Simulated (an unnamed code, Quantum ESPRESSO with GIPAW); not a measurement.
# Telling kinds of oxygen apart in Al₂Si₂O₇ glass

The model of aluminosilicate glass has 33 atoms (Al₆Si₆O₂₁). It was melted and quenched by classical molecular dynamics and then relaxed with PBE. Each point is one O atom, with its shielding from a GIPAW calculation (PBE, Quantum ESPRESSO), turned into a shift against liquid water by a line through measured crystals, and its coupling from the field gradient by the unnamed code.

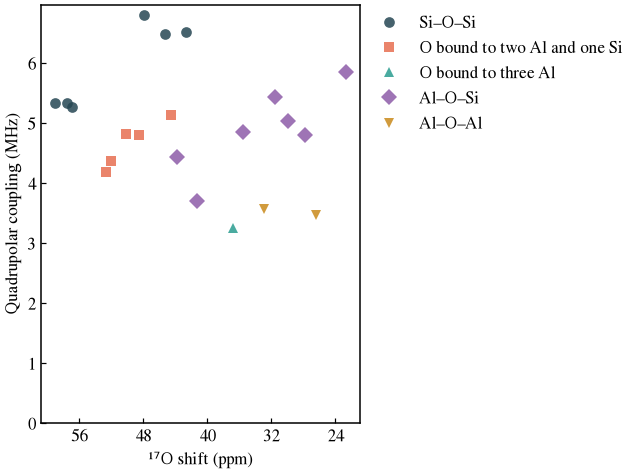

Oxygens in Si–O–Si bridges average 51.5 ppm and oxygens in Al–O–Al bridges 29.6 ppm. The two don't overlap on this axis. The coupling parts them too: 6.0 MHz on average for the first, 3.5 MHz for the second. Computed so, ¹⁷O couplings come out about 10 to 20 % above those measured in silica. The cell is small and was cooled many orders of magnitude faster than a real melt, so the shares of the kinds of atom aren't those of the real glass; how the kinds differ is what it shows.

Measured cost of this study's runs, whether or not they are used above (PBE, Al2Si2O7, 33 atoms, k-mesh 2×2×2), on shared hosts:

| program | run | cutoff | hardware | wall time |
| --- | --- | --- | --- | --- |
| unnamed code | cell relaxation | 420 eV | 8 threads of Arm Neoverse V1 | 42 s |
| unnamed code | SCF and fields at the nuclei | 420 eV | 8 threads of Arm Neoverse V1 | 9 s |

Each time is that of one step. Some steps read the files of earlier runs, which need not all be listed here.

[This study's Quantum ESPRESSO runs used a patched development version (8.0dev).]
